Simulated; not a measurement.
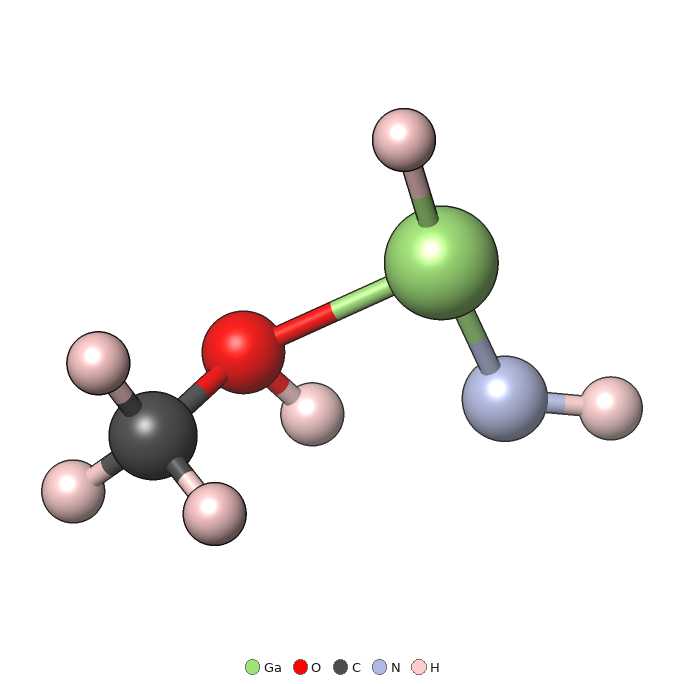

A ball-and-stick model of a molecule.

The geometry was computed by an optimisation with PBE0-D4/def2-TZVP.

What does the picture show?

It has 10 atoms: 1 carbon, 6 hydrogen, 1 gallium, 1 nitrogen and 1 oxygen (CH6GaNO). The point group is C1. Coordination: 1 Ga T-shaped; 1 O trigonal pyramidal; 1 C tetrahedral; 1 N bent.

Run time: the PBE0-D4/def2-TZVP run behind this (10 atoms in its input) needed 23 s (wall time) on 4 threads (processor not recorded). The program was a development build.
